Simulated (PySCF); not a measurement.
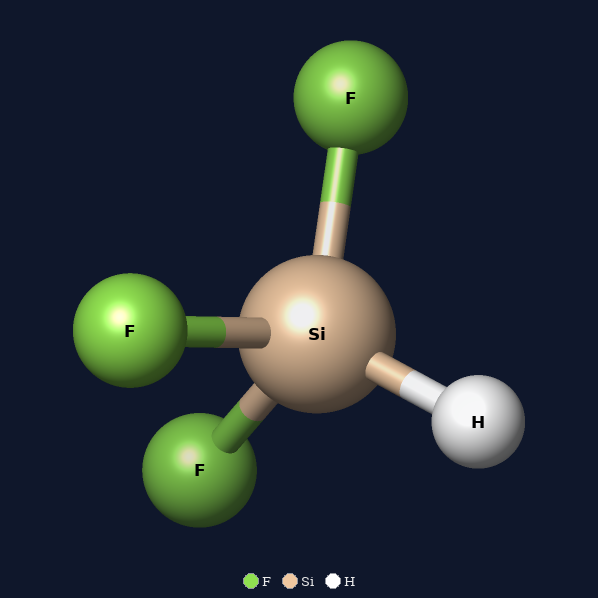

Geometry: a frame of a GFN2-xTB molecular-dynamics simulation, not a minimum. Method: PBE0/pcSseg-1, gas phase (PySCF 2.14.0).

Predict the main results.

The species is F3HSi (`F[SiH](F)F`).
- dipole moment: 2.46 D
- HOMO energy (Kohn–Sham orbital): −11.38 eV
- LUMO energy (Kohn–Sham orbital): −0.31 eV
- HOMO–LUMO gap: 11.07 eV

Time and hardware: the PBE0/pcSseg-1 NMR shielding run behind this (5 atoms in its input) took 7.8 s (wall time) on one thread (processor not recorded).
